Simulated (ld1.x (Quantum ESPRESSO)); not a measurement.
# Sm, PAW: a sweep of the rcutus of the p waves

Aim: generate and test one potential in full, then change the rcutus of the p waves and see what happens to hardness, ghosts and transferability.

Program: ld1.x (Quantum ESPRESSO) 7.5. Reference atom: PBE, scalar-relativistic, spherical and spin-unpolarised. All values are calculated.

**1. The atom and the settings**

The settings as typed:

```
element                 : samarium (Sm, Z = 62)
type                    : PAW
frozen core             : [Kr] 4d10 4f6
valence charge          : 10
reference configuration : 5s2 5p6 5d0 6s1 6p1
partial waves           : 5s (bound): rcut 1.80, rcutus 2.05 bohr; 6s (bound): rcut 1.80, rcutus 2.05 bohr; 5p (bound): rcut 2.50, rcutus 3.10 bohr; 6p (bound): rcut 2.50, rcutus 3.10 bohr; 5d (bound, empty): rcut 3.55, rcutus 4.05 bohr; 5d channel at 1.2 Ry: rcut 3.55, rcutus 4.05 bohr
local potential         : all-electron potential smoothed inside 2.10 bohr (lloc = -1)
core correction         : a·sin(br)/r model core, default radius (core density twice the valence density)
augmentation charge     : BG, radius 1.75 bohr
```

**2. The first potential**

Sm.in reads:

```
 &input
   title='Sm', zed=62., rel=1, dft='PBE', iswitch=3,
   config='[Xe] 4f6 5d0 6s1 6p1',
   nld=3, rlderiv=4.40, eminld=-5.0, emaxld=5.0, deld=0.02
 /
 &inputp
   pseudotype=3, lpaw=.true., tm=.true., lloc=-1, rcloc=2.10,
   nlcc=.true.,
   which_augfun='BG', rmatch_augfun=1.75,
   file_pseudopw='Sm.UPF', file_wfcaegen='ae.wfc', file_wfcncgen='nc.wfc', file_beta='beta', file_chi='chi', file_wfcusgen='us.wfc'
 /
6
5S  1  0   2.00   0.00  1.80  2.05  0.0
6S  2  0   1.00   0.00  1.80  2.05  0.0
5P  2  1   6.00   0.00  2.50  3.10  0.0
6P  3  1   1.00   0.00  2.50  3.10  0.0
5D  3  2   0.00   0.00  3.55  4.05  0.0
5D  3  2   0.00   1.20  3.55  4.05  0.0
 &test
   configts(1)='5s2 5p6 5d0 6s1 6p1'
 /
```

Launch:

```console
$ ld1.x < Sm.in > Sm.out
```

The output, Sm.out (without the banner and most projector matrices):

```text
     Program LD1 v.7.5
     --------------------------- All-electron run ----------------------------

     Sm
     scalar relativistic calculation

     atomic number is 62.00
     dft =PBE   lsd =0 sic =0 latt =0  beta=0.20 tr2=1.0E-14
     Exchange-correlation= PBE
                           (   1   4   3   4   0   0   0)
     mesh =1259 r(mesh) =  99.27220 a.u. xmin = -7.00 dx = 0.01250
     1 Ry =  13.60569312 eV, c = 137.03599908

     n l     nl                  e(Ry)          e(Ha)          e(eV)
     1 0     1S 1( 2.00)     -3431.0288     -1715.5144    -46681.5254
     2 0     2S 1( 2.00)      -560.7378      -280.3689     -7629.2263
     2 1     2P 1( 6.00)      -500.1766      -250.0883     -6805.2495
     3 0     3S 1( 2.00)      -122.9265       -61.4633     -1672.5008
     3 1     3P 1( 6.00)      -103.9978       -51.9989     -1414.9616
     4 0     4S 1( 2.00)       -24.5001       -12.2500      -333.3406
     4 1     4P 1( 6.00)       -18.2811        -9.1406      -248.7277
     3 2     3D 1(10.00)       -78.3856       -39.1928     -1066.4902
     5 0     5S 1( 2.00)        -3.2772        -1.6386       -44.5883
     5 1     5P 1( 6.00)        -1.8033        -0.9017       -24.5353
     4 2     4D 1(10.00)        -9.5594        -4.7797      -130.0626
     4 3     4F 1( 6.00)        -0.2750        -0.1375        -3.7414
     5 2     5D 1( 0.00)        -0.1944        -0.0972        -2.6445
     6 0     6S 1( 1.00)        -0.3154        -0.1577        -4.2918
     6 1     6P 1( 1.00)        -0.1311        -0.0656        -1.7843

     final scf error:  4.3E-15 reached in  29 iterations

     Etot =  -20854.253460 Ry,  -10427.126730 Ha, -283736.572888 eV

     Ekin =   22293.592300 Ry,   11146.796150 Ha,  303319.775447 eV
     Encl =  -50763.936631 Ry,  -25381.968315 Ha, -690678.543513 eV
     Eh   =    8086.522589 Ry,    4043.261295 Ha,  110022.744783 eV
     Exc  =    -470.431719 Ry,    -235.215860 Ha,   -6400.549605 eV

     normalization and overlap integrals

     s(1S/1S) =  1.000000  <r> =   0.0227  <r2> =    0.0007  r(max) =   0.0144
     s(2S/2S) =  1.000000  <r> =   0.0970  <r2> =    0.0111  r(max) =   0.0819
     s(2P/2P) =  1.000000  <r> =   0.0855  <r2> =    0.0089  r(max) =   0.0662
     s(3S/3S) =  1.000000  <r> =   0.2549  <r2> =    0.0742  r(max) =   0.2341
     s(3P/3P) =  1.000000  <r> =   0.2533  <r2> =    0.0743  r(max) =   0.2283
     s(4S/4S) =  1.000000  <r> =   0.5791  <r2> =    0.3785  r(max) =   0.5408
     s(4P/4P) =  1.000000  <r> =   0.6132  <r2> =    0.4277  r(max) =   0.5615
     s(3D/3D) =  1.000000  <r> =   0.2310  <r2> =    0.0627  r(max) =   0.1869
     s(5S/5S) =  1.000000  <r> =   1.4095  <r2> =    2.2358  r(max) =   1.2654
     s(5P/5P) =  1.000000  <r> =   1.6573  <r2> =    3.1239  r(max) =   1.4339
     s(4D/4D) =  1.000000  <r> =   0.6707  <r2> =    0.5222  r(max) =   0.5903
     s(4F/4F) =  1.000000  <r> =   1.0120  <r2> =    1.4329  r(max) =   0.6129
     s(5D/5D) =  1.000000  <r> =   3.1262  <r2> =   12.1478  r(max) =   2.1391
     s(6S/6S) =  1.000000  <r> =   4.2338  <r2> =   20.3396  r(max) =   3.6160
     s(6P/6P) =  1.000000  <r> =   5.7922  <r2> =   38.3041  r(max) =   4.8811

     ------------------------ End of All-electron run ------------------------

     --------------------- Generating PAW atomic setup --------------------

      Generating local potential from pseudized AE potential:
      Matching radius rcloc =   2.1000

      Local pseudo, rcloc= 2.112 Estimated cut-off energy=     5.59 Ry

      Computing core charge for nlcc:

       r > 1.08 : true rho core
       r < 1.08 : rho core = a sin(br)/r    a=  17.29  b=   2.47

      Integrated core pseudo-charge :  10.92
      Wfc-us  5S rcutus= 2.060  Estimated cut-off energy=    12.66 Ry
      Wfc-us  6S rcutus= 2.060  Estimated cut-off energy=    24.71 Ry
      Wfc-us  5P rcutus= 3.074  Estimated cut-off energy=     9.29 Ry
      Wfc-us  6P rcutus= 3.074  Estimated cut-off energy=    17.43 Ry
      Wfc-us  5D rcutus= 4.047  Estimated cut-off energy=     7.08 Ry
      Wfc-us  5D rcutus= 4.047  Estimated cut-off energy=     6.95 Ry

     Required augmentation: BG   radius:    1.750000
     Message from routine us2paw:
     WARNING: using Bloechl style augmentation functions is not a good idea, as analytical overlap are not implemented in pwscf: use BESSEL or GAUSS instead.
     Message from routine us2paw:
     WARNING: using Bloechl style augmentation functions is not a good idea, as analytical overlap are not implemented in pwscf: use BESSEL or GAUSS instead.
     Message from routine us2paw:
     WARNING: using Bloechl style augmentation functions is not a good idea, as analytical overlap are not implemented in pwscf: use BESSEL or GAUSS instead.
     Message from routine us2paw:
     WARNING: using Bloechl style augmentation functions is not a good idea, as analytical overlap are not implemented in pwscf: use BESSEL or GAUSS instead.
     [... 1 repeated line left out ...]
     WARNING: using Bloechl style augmentation functions is not a good idea, as analytical overlap are not implemented in pwscf: use BESSEL or GAUSS instead.
     [... 1 repeated line left out ...]
     WARNING: using Bloechl style augmentation functions is not a good idea, as analytical overlap are not implemented in pwscf: use BESSEL or GAUSS instead.
     [... 1 repeated line left out ...]
     WARNING: using Bloechl style augmentation functions is not a good idea, as analytical overlap are not implemented in pwscf: use BESSEL or GAUSS instead.
     [... 1 repeated line left out ...]
     WARNING: using Bloechl style augmentation functions is not a good idea, as analytical overlap are not implemented in pwscf: use BESSEL or GAUSS instead.
     [... 1 repeated line left out ...]
     WARNING: using Bloechl style augmentation functions is not a good idea, as analytical overlap are not implemented in pwscf: use BESSEL or GAUSS instead.
     [... 1 repeated line left out ...]
     WARNING: using Bloechl style augmentation functions is not a good idea, as analytical overlap are not implemented in pwscf: use BESSEL or GAUSS instead.
     [... 1 repeated line left out ...]
     WARNING: using Bloechl style augmentation functions is not a good idea, as analytical overlap are not implemented in pwscf: use BESSEL or GAUSS instead.
     [... 1 repeated line left out ...]
     WARNING: using Bloechl style augmentation functions is not a good idea, as analytical overlap are not implemented in pwscf: use BESSEL or GAUSS instead.
     [... 1 repeated line left out ...]
     WARNING: using Bloechl style augmentation functions is not a good idea, as analytical overlap are not implemented in pwscf: use BESSEL or GAUSS instead.
     [... 1 repeated line left out ...]
     WARNING: using Bloechl style augmentation functions is not a good idea, as analytical overlap are not implemented in pwscf: use BESSEL or GAUSS instead.
     [... 1 repeated line left out ...]
     WARNING: using Bloechl style augmentation functions is not a good idea, as analytical overlap are not implemented in pwscf: use BESSEL or GAUSS instead.
     [... 1 repeated line left out ...]
     WARNING: using Bloechl style augmentation functions is not a good idea, as analytical overlap are not implemented in pwscf: use BESSEL or GAUSS instead.
     [... 1 repeated line left out ...]
     WARNING: using Bloechl style augmentation functions is not a good idea, as analytical overlap are not implemented in pwscf: use BESSEL or GAUSS instead.
     [... 1 repeated line left out ...]
     WARNING: using Bloechl style augmentation functions is not a good idea, as analytical overlap are not implemented in pwscf: use BESSEL or GAUSS instead.
     [... 1 repeated line left out ...]
     WARNING: using Bloechl style augmentation functions is not a good idea, as analytical overlap are not implemented in pwscf: use BESSEL or GAUSS instead.
     [... 1 repeated line left out ...]
     WARNING: using Bloechl style augmentation functions is not a good idea, as analytical overlap are not implemented in pwscf: use BESSEL or GAUSS instead.
     [... 1 repeated line left out ...]
     WARNING: using Bloechl style augmentation functions is not a good idea, as analytical overlap are not implemented in pwscf: use BESSEL or GAUSS instead.
     [... 1 repeated line left out ...]
     WARNING: using Bloechl style augmentation functions is not a good idea, as analytical overlap are not implemented in pwscf: use BESSEL or GAUSS instead.
     [... 1 repeated line left out ...]
     WARNING: using Bloechl style augmentation functions is not a good idea, as analytical overlap are not implemented in pwscf: use BESSEL or GAUSS instead.
     [... 1 repeated line left out ...]
     WARNING: using Bloechl style augmentation functions is not a good idea, as analytical overlap are not implemented in pwscf: use BESSEL or GAUSS instead.
     [... 1 repeated line left out ...]
     WARNING: using Bloechl style augmentation functions is not a good idea, as analytical overlap are not implemented in pwscf: use BESSEL or GAUSS instead.
     [... 1 repeated line left out ...]
     WARNING: using Bloechl style augmentation functions is not a good idea, as analytical overlap are not implemented in pwscf: use BESSEL or GAUSS instead.
     [... 1 repeated line left out ...]
     WARNING: using Bloechl style augmentation functions is not a good idea, as analytical overlap are not implemented in pwscf: use BESSEL or GAUSS instead.
     Gaussians generated with zeta:    10.331633

     Estimated PAW energy = -518.168512 Ryd

     The PAW screened D coefficients
     6.43210     2.26313     0.00000     0.00000     0.00000     0.00000
     2.26313     0.78074     0.00000     0.00000     0.00000     0.00000
     0.00000     0.00000    -0.61635     0.80915     0.00000     0.00000
     0.00000     0.00000     0.80915     0.65116     0.00000     0.00000
     0.00000     0.00000     0.00000     0.00000    -0.11347     0.02043
     0.00000     0.00000     0.00000     0.00000     0.02043     0.18716

     The PAW descreened D coefficients (US)
    -2.60518    -1.12498     0.00000     0.00000     0.00000     0.00000
    -1.12498    -0.50782     0.00000     0.00000     0.00000     0.00000
     0.00000     0.00000     6.00392    -2.10388     0.00000     0.00000
     0.00000     0.00000    -2.10388    -3.44970     0.00000     0.00000
     0.00000     0.00000     0.00000     0.00000     4.82544     3.55469
     0.00000     0.00000     0.00000     0.00000     3.55469     1.71069

     ------------------- End of pseudopotential generation -------------------

     [... the all-electron block is printed once more ...]


     Computing logarithmic derivative in   4.38915
     Computing logarithmic derivative in   4.38915
     Computing the partial wave expansion
     R is outside the sphere for l=    0 j= 0.00
     R is outside the sphere for l=    0 j= 0.00
     R is outside the sphere for l=    1 j= 0.00
     R is outside the sphere for l=    1 j= 0.00
     R is outside the sphere for l=    2 j= 0.00
     R is outside the sphere for l=    2 j= 0.00

     ---------------------- Testing the pseudopotential ----------------------

     Sm
     scalar relativistic calculation

     atomic number is 62.00   valence charge is 10.00
     dft = SLA  PW   PBX  PBC   lsd =0 sic =0 latt =0  beta=0.20 tr2=1.0E-14
     mesh =1259 r(mesh) =  99.27220 xmin = -7.00 dx = 0.01250

     n l     nl             e AE (Ry)        e PS (Ry)    De AE-PS (Ry)
     1 0     5S   1( 2.00)       -3.27718       -3.27718        0.00001
     2 1     5P   1( 6.00)       -1.80331       -1.80326       -0.00005
     3 2     5D   1( 0.00)       -0.19437       -0.19439        0.00002
     2 0     6S   1( 1.00)       -0.31544       -0.31543       -0.00001
     3 1     6P   1( 1.00)       -0.13114       -0.13115        0.00001

     eps = 2.3E-16  iter = 17

     Etot =  -20854.253460 Ry,  -10427.126730 Ha, -283736.572888 eV
     Etotps =  -518.168507 Ry,    -259.084253 Ha,   -7050.041689 eV

     Ekin =     119.807111 Ry,      59.903556 Ha,    1630.058792 eV
     Encl =    -211.942815 Ry,    -105.971407 Ha,   -2883.628894 eV
     Ehrt =      44.399206 Ry,      22.199603 Ha,     604.081972 eV
     Ecxc =    -470.432010 Ry,    -235.216005 Ha,   -6400.553558 eV
     (Ecc =     -18.416060 Ry,      -9.208030 Ha,    -250.563265 eV)

     ---------------------- End of pseudopotential test ----------------------
```

Wall time 2.9 s (1 thread, shared host). This counts the later configuration tests of the new file too.

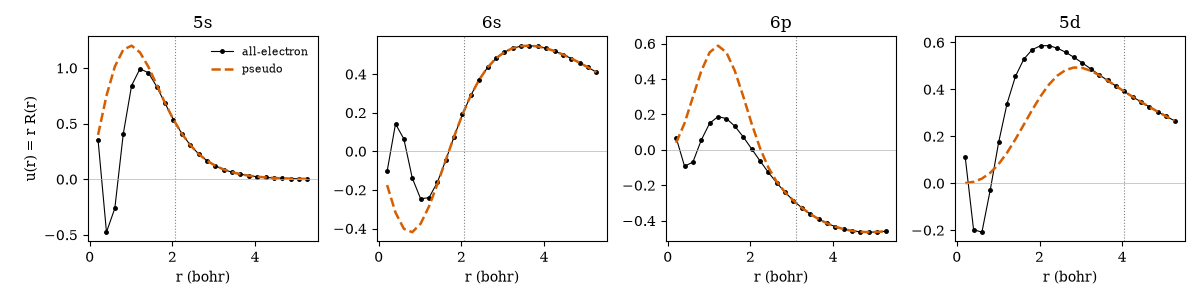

All-electron and pseudo partial waves (5s, 6s, 6p, 5d), with the matching radii dotted. The curves join 26 sampled radii, too few to resolve the innermost nodes.

**3. Transferability test**

Sm.test.in reads:

```
 &input
   title='Sm', zed=62., rel=1, dft='PBE', iswitch=2,
   config='[Xe] 4f6 5d0 6s1 6p1'
 /
 &test
   file_pseudo='Sm.UPF', nconf=8,
   configts(1)='5s2 5p6 5d0 6s1 6p1',
   configts(2)='5s2 5p6 5d0 6s2 6p0',
   configts(3)='5s2 5p6 5d0 6s1 6p0',
   configts(4)='5s2 5p6 5d0 6s0 6p0',
   configts(5)='5s1 5p6 5d0 6s2 6p0',
   configts(6)='5s2 5p6 5d0 6s0 6p1',
   configts(7)='5s2 5p6 5d0.5 6s1.5 6p0',
   configts(8)='5s2 5p6 5d1 6s1 6p0'
 /
```

Launch:

```console
$ ld1.x < Sm.test.in > Sm.test.out
```

Sm.test.out, the pseudopotential blocks:

```text
     ---------------------- Testing the pseudopotential ----------------------

     Sm
     scalar relativistic calculation

     atomic number is 62.00   valence charge is 10.00
     dft =SLA  PW   PBX  PBC   lsd =0 sic =0 latt =0  beta=0.20 tr2=1.0E-14
     mesh =1259 r(mesh) =  99.27220 xmin = -7.00 dx = 0.01250

     n l     nl             e AE (Ry)        e PS (Ry)    De AE-PS (Ry)
     1 0     5S   1( 2.00)       -3.27718       -3.27718        0.00001
     2 1     5P   1( 6.00)       -1.80331       -1.80326       -0.00005
     3 2     5D   1( 0.00)       -0.19437       -0.19439        0.00002
     2 0     6S   1( 1.00)       -0.31544       -0.31543       -0.00001
     3 1     6P   1( 1.00)       -0.13114       -0.13115        0.00001

     eps = 6.4E-15  iter = 17

     Etot =  -20854.253460 Ry,  -10427.126730 Ha, -283736.572888 eV
     Etotps =  -518.168507 Ry,    -259.084253 Ha,   -7050.041689 eV

     Ekin =     119.807112 Ry,      59.903556 Ha,    1630.058795 eV
     Encl =    -211.942815 Ry,    -105.971407 Ha,   -2883.628898 eV
     Ehrt =      44.399206 Ry,      22.199603 Ha,     604.081972 eV
     Ecxc =    -470.432010 Ry,    -235.216005 Ha,   -6400.553558 eV
     (Ecc =     -18.416060 Ry,      -9.208030 Ha,    -250.563265 eV)

     ---------------------- End of pseudopotential test ----------------------
```

7 tests gave no usable energy difference (5s2 5p6 5d0 6s2 6p0; 5s2 5p6 5d0 6s1 6p0; 5s2 5p6 5d0 6s0 6p0; 5s1 5p6 5d0 6s2 6p0; others); the test run stopped with "negative rho".

**4. Logarithmic derivatives**

Taken from the files of the generation run. The phase is arctan(r·u′/u) with u = r·R, unwrapped, with energies in Ry. A pole is an energy at which the radial function vanishes at the test radius. The pseudo phase is shifted by a multiple of π to meet the all-electron one at the reference energy. Levels narrower than the energy grid can be missing from the poles. Left out: p, where the overlap operator is not positive , so their phases aren't trusted. The last column is the largest difference on the grid between −1 and +1 Ry.

| channel | radius (bohr) | reference (Ry) | poles AE | poles PS | window around the reference with phases within 0.05 rad (Ry) | largest difference near zero (rad) |
| --- | --- | --- | --- | --- | --- | --- |
| s | 4.39 | -0.32 | 0.25, 3.31 | 0.24, 1.76, 4.62 | below 0.8 | 0.104 |
| d | 4.39 | -0.19 | -0.03, 2.07 | -0.03, 2.04, 4.94 | below 2.8 | 0.010 |

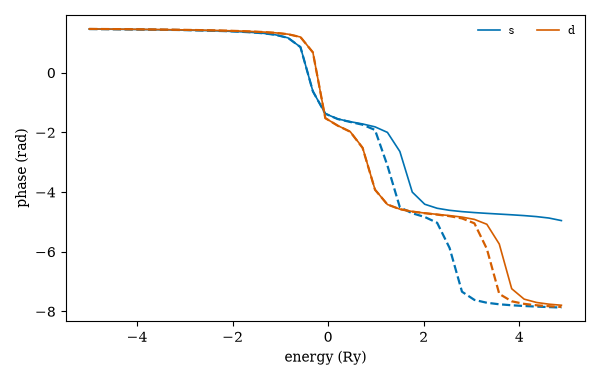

All-electron (solid) and pseudo (dashed) phases against energy.

**5. Cutoff and ghost test in a Bessel basis**

A separate test, outside the generator: the pseudo-atom's Hamiltonian at the reference potential is diagonalised in spherical Bessel functions j_l(qr) that vanish at 20 bohr, with q² up to the cutoff.

No cutoffs are read. The overlap operator is not positive in p (lowest eigenvalue -0.421), so the test is not defined there. The ghost test is not conclusive.

(Continued in part 2 of 2.)
